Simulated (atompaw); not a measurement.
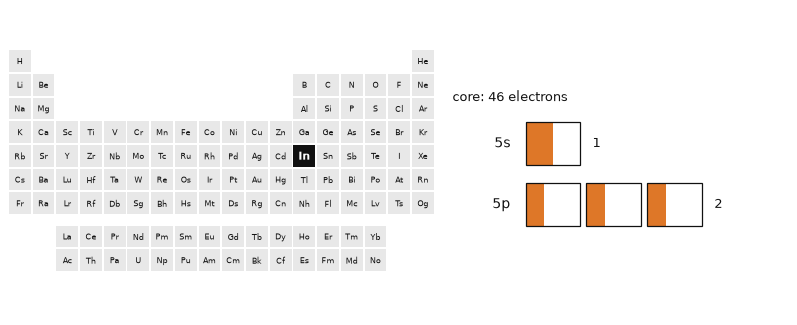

Left, the place of indium in the periodic table; right, the valence shells of the reference configuration: a box for each of the 2l + 1 orbitals, shaded by the share of the shell that is filled, with the electron count at the right.

**Pseudopotential generation for In**

Indium (In, Z = 49), core [Kr] 4d10, reference valence 5s1 5p2, valence charge 3. Computed at this level: PAW (atompaw) potential, LDA (PW92), scalar-relativistic, made with atompaw 4.2.0.5.

### Input
```
In 49
LDA-PW scalarrelativistic loggrid 1500 logderivrange -3 5 201
5 5 4 0 0 0
5 0 1
5 1 2
0 0 0
c
c
c
c
v
c
c
c
v
c
c
2
2.60 2.20 1.92 2.45
y
0.6
n
y
0.35
n
y
0.3
y
0.9
n
custom rrkj gramschmidtortho sinc
bessel
2.60
2.60
2.60
2.50
2.60
2.60
```

The lines that ask for output files, and the closing END, are left off the end of the input.

Command:
```bash
atompaw < In.input > In.log
```

### The program's output
```
 Completed calculations for In (AE)

 Exchange-correlation type: LDA, Perdew-Wang correlation

 Radial integration grid is logarithmic
 r0 =   1.7725997E-04 h =   8.6857385E-03   n =      1500 rmax =   8.0000000E+01

 Scalar relativistic calculation

 AEatom converged in  30 iterations
   nz     =  49.00
   delta  =       4.495981192037E-16

 All Electron Orbital energies:
  n  l      occupancy      energy
  1  0      2.0000000E+00 -2.0375889E+03
  2  0      2.0000000E+00 -3.0525397E+02
  3  0      2.0000000E+00 -5.7983704E+01
  4  0      2.0000000E+00 -8.9029894E+00
  5  0      1.0000000E+00 -6.9670473E-01
  2  1      6.0000000E+00 -2.7416522E+02
  3  1      6.0000000E+00 -4.7802235E+01
  4  1      6.0000000E+00 -5.8588578E+00
  5  1      2.0000000E+00 -2.4919922E-01
  3  2      1.0000000E+01 -3.1946285E+01
  4  2      1.0000000E+01 -1.4934112E+00

 Total energy
   Total                    :   -11752.45775250783481

 ---
 Completed calculations for In (SC)

 Exchange-correlation type: LDA, Perdew-Wang correlation

 Radial integration grid is logarithmic
 r0 =   1.7725997E-04 h =   8.6857385E-03   n =      1500 rmax =   8.0000000E+01

 Scalar relativistic calculation

 SCatom converged in   2 iterations
   nz     =  49.00
   delta  =       1.064750481419E-17

 Valence Electron Orbital energies:
  n  l      occupancy      energy
   5  0      1.0000000E+00 -6.9670473E-01
   5  1      2.0000000E+00 -2.4919922E-01

 Total energy
   Total                    :   -11752.45775250842416
   Valence                  :     -310.08984197879136

 PAW parameters:
       lmax =            2
         rc =    2.6111219635890541
        irc =         1106
   rc_shape =    2.2138626336489495
    rc_vloc =    1.9265966152356744
    rc_core =    2.4570847225202912
   Vloc: truncated form - Vps(r)=A.sin(qr)/r for r<rc
   Projector type: RRKJ pseudization + Gram-Schmidt ortho.
   Sinc^2 compensation charge shape zeroed at   2.2139E+00

 Number of basis functions     6
 No.   n  nodes  l      Energy         Cp coeff         Occ
  1    5    4    0   -0.6967047E+00  0.1000000E+01  0.1000000E+01
  2  999    5    0    0.6000000E+00  0.2479212E-01  0.0000000E+00
  3    5    3    1   -0.2491992E+00  0.1000000E+01  0.2000000E+01
  4  999    4    1    0.3500000E+00  0.1150632E-01  0.0000000E+00
  5  999    2    2    0.3000000E+00  0.1000000E+01  0.0000000E+00
  6  999    3    2    0.9000000E+00  0.7207737E-02  0.0000000E+00

 Eigenvalues of overlap operator (in the basis of projectors):
    1        4.98068836E-03
    2        6.39173710E-01
    3        6.60572023E-01
    4        2.58561014E+00
    5        5.05650671E+00
    6        2.40756431E+01

 Orbital leakage outside PAW augmentation regions
   orb  is_core?  %out_of_sphere
   1 0    T           0.00
   2 0    T          -0.00
   3 0    T           0.00
   4 0    T           0.01
   5 0    F          41.11
   2 1    T           0.00
   3 1    T           0.00
   4 1    T           0.04
   5 1    F          70.87
   3 2    T           0.00
   4 2    T           1.70

 Summary of PAW energies
   Total valence energy     :   -310.08983393241812
   Smooth energy            :      4.68883509838465
   One center               :   -314.77866903080275
   Smooth kinetic           :      1.57149533516852
   Vloc energy              :      0.21581234919498
   Smooth exch-corr         :     -3.41940814553944
   One-center xc            :   -304.96211775756865
```

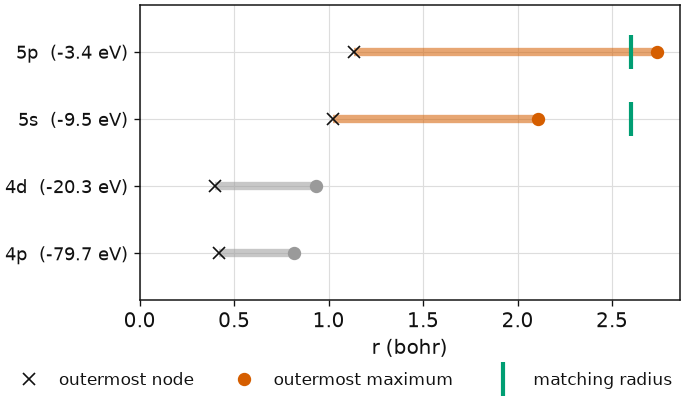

Outer shells of the all-electron reference atom: each bar runs from the outermost node (or the nucleus) to the outermost maximum of u(r); the tick is the radius chosen for the pseudo-wave. Shells without a tick have no pseudo-wave of their own. Levels, nodes and maxima are from ld1.x, scalar-relativistic.

- Radii against the shells: 5s: 2.60 bohr, outside the maximum; 5p: 2.60 bohr, between node and maximum.

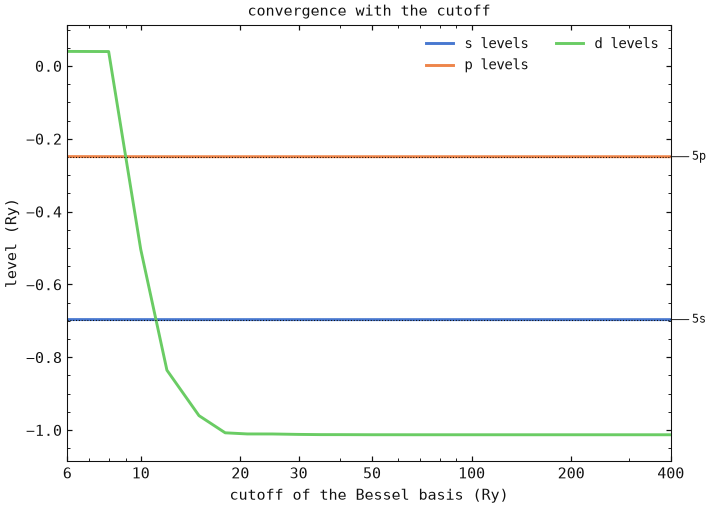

The pseudo-atom Hamiltonian at the reference potential is diagonalised in spherical Bessel functions (20 bohr box) up to the cutoff. Curves: the lowest levels of each channel that holds a bound state. Dotted lines: the all-electron valence levels.

- Ghost states: ghost state below the valence levels: d at -13.8 eV. A ghost is a state of the pseudo-atom that lies below a valence level of its channel, or is bound in a channel without one, and matches no all-electron valence level; bound levels above the valence ones can be real empty states. In Ry: d -1.01.
- Onset of the ghost: the lowest d curve lies clearly below zero from about 10 Ry on and ends at -1.01 Ry.
- All-electron valence levels: 5s: -0.70 Ry; 5p: -0.25 Ry.

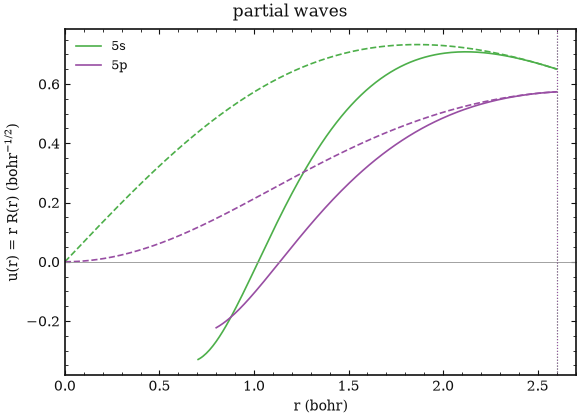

Pseudo-waves (dashed) against the all-electron radial functions (solid). Dotted lines mark the matching radii. The innermost oscillations of some all-electron curves aren't drawn. Pseudo-waves: 5s has no node; 5p has no node.

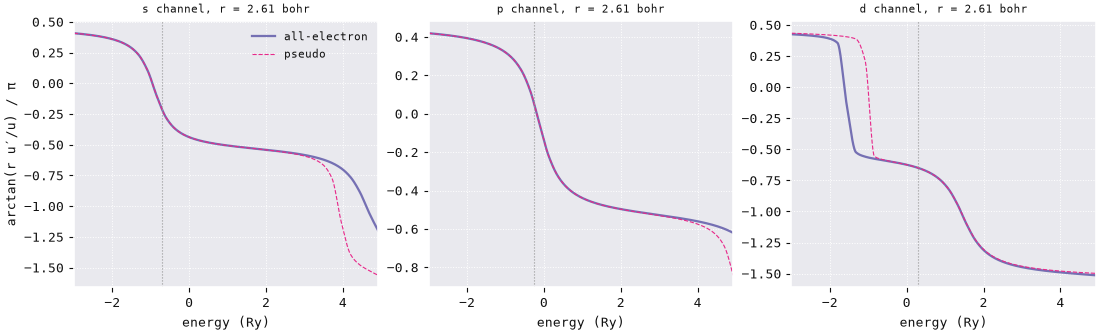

Unwrapped phase arctan(r u′/u) in units of π against energy, all-electron (solid) and pseudo (dashed); the pseudo phase is matched to the all-electron one at the reference energy. Here u = r R(r). A near-vertical step is a level narrower than the spacing of the points behind the curves. The dotted line marks the reference energy of the channel.

- Ghost states: Going away from the reference energies, the phases part by more than π/2 in: s at about 4.0 Ry (above its reference energy, pseudo phase lower); d at about -1.0 Ry (below its reference energy, pseudo phase higher, at the flagged ghost). Such a step is either a state that only one of the two atoms has or an ordinary level shifted in energy. The separate test gives: ghost state below the valence levels: d at -13.8 eV.
- Range over which the phases agree within 0.05 rad: s: up to about 3.2 Ry; p: up to about 4.0 Ry; d: between about -0.8 and 5.0 Ry.

### Key numbers

- outcome: generated, with a ghost state
- cutoffs needed: 6 Ry or less and 6 Ry or less (the cutoffs, on a coarse ladder, from which the occupation-weighted sum of valence levels, in a spherical-Bessel basis at the reference potential, stays within 10 and 1 mRy of its value at 400 Ry); ghost states and empty shells don't enter this sum
- ghost test: ghost state below the valence levels: d at -13.8 eV (spherical-Bessel basis up to 400 Ry, 20 bohr box)
- lowest eigenvalue of the overlap operator S in a Bessel basis (separate test): 0.36 (s channel)
- overlap eigenvalues printed by atompaw (projector basis): 0.00498, 0.639, 0.661, 2.59, 5.06, 24.1
- share of each valence orbital outside the PAW sphere: 5s 41 %, 5p 71 %
- range over which the phases arctan(r u′/u) at the test radius agree within 0.05 rad (a looser test near the poles than one of phase shifts): s: up to about 3.2 Ry; p: up to about 4.0 Ry; d: between about -0.8 and 5.0 Ry
- valence energy, all-electron and PAW: −310.0898 and −310.0898 Ry
- hardware: 1 CPU thread, shared host
- wall time: 5.5 s

### Remarks

The potential has a bound ghost state, so it can't be used as it stands.
